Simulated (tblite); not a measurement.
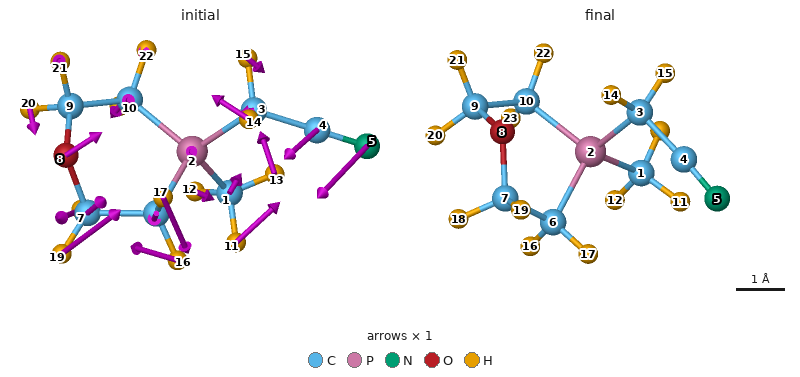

The structure of C₇H₁₃NOP (charge +1) before (left) and after (right) a relaxation, at one scale. The purple arrows give the displacements, at their true length.

The picture is a ball-and-stick view, seen face on.

Computed with tblite, GFN2-xTB geometry optimisation, gas phase. 

> Summarise the run.

The energy falls by 23.7 kcal/mol in 162 geometry steps. The largest moves after the best rigid fit, 2.13 Å, are those of N5 and H19. By element the largest moves are N 2.13 Å, H 2.11 Å, C 1.29 Å, O 0.95 Å, P 0.30 Å. Some distances before and after: P2–O8 2.907 → 2.545 Å, C9–C10 1.478 → 1.545 Å, O8–C9 1.365 → 1.415 Å, C9–H21 1.141 → 1.091 Å. Bond angles that change, for instance: P2–C10–C9 115.4° → 105.0°, O8–C7–H19 113.8° → 105.1°, O8–C9–C10 117.2° → 108.8°. Groups turn about C6–C7 by about 85°, P2–C6 by about 75°, P2–C3 by about 50°.
